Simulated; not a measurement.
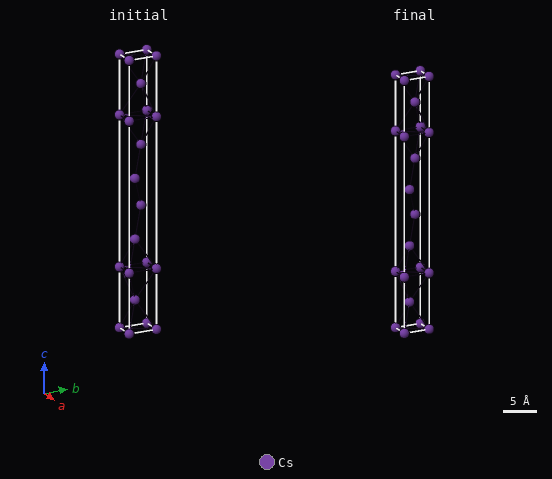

The structure of crystalline Cs (built on the samarium (9R)_166 type) before (left) and after (right) a relaxation, at one scale.

Style: ball-and-stick. Shown: the conventional cell (3 times the calculation's cell), slightly off an axis. Lengths and directions refer to the drawn axes.

Case: samarium (9R) type (R-3m, No. 166).

All numbers below come from DFT PBEsol, scalar-relativistic, plane waves, PAW. Set-up: plane-wave cutoff 420 eV; k-point mesh 9 × 9 × 9; occupations gaussian; smearing width 0.1 eV; no spin polarisation; cell and atoms relaxed; force threshold 0.01 eV/Å; at most 80 steps.

**Summarise the run.**

The energy falls by 46.2 meV per atom in 4 accepted moves (5 points after the start). Largest force component: 0.00051 eV/Å at the start, under 0.0001 eV/Å at the end. The pressure goes from −0.35 to −0.01 GPa. The SCF was repeated once at an unchanged geometry on a basis and grid sized afresh for the cell, which shifted the energy by 0.1 meV per atom at most. No atom moves by more than 0.005 Å relative to the cell. The drawn cell changes as follows: a = b 5.897 → 5.360 Å (−9.1 %), c 42.748 → 39.516 Å (−7.6 %); the volume changes by −23.6 %. Near-neighbour distances that change, for instance: Cs–Cs 5.897 → 5.360 Å, Cs–Cs 5.844 → 5.372 Å. The space group stays R-3m (No. 166). The run took roughly 2.6 core-minutes on a shared host.
